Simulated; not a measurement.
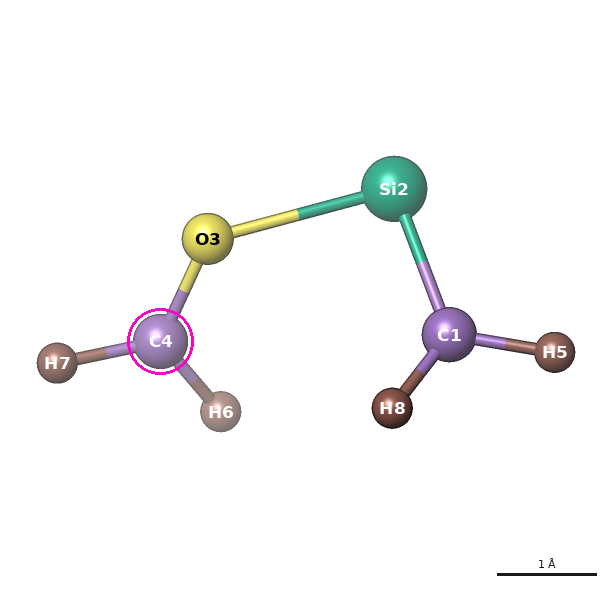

Orthographic view. Distant atoms are faded towards the background colour. Computed geometry: PBE0-D4/def2-TZVP optimisation. No frequency run is at hand to confirm it as a minimum.

Which atoms are bonded to the circled atom?

The circled atom is C4; it is bonded to O3, H6, H7.

Which atom is nearest the viewer?

H8, 0.9 Å in front of the mean position.

What is the shortest path along bonds from the circled atom to H5?

C4–O3–Si2–C1–H5, 4 bonds; through space the two are 4.11 Å apart.

Which atom is farthest from the viewer?

H6, 1.0 Å behind the mean position.

Timing: the PBE0-D4/def2-TZVP run behind this (8 atoms in its input) took 2.1 min of wall time on 2 threads of Intel Xeon 6975P-C. The host was shared, and the program was a development build.
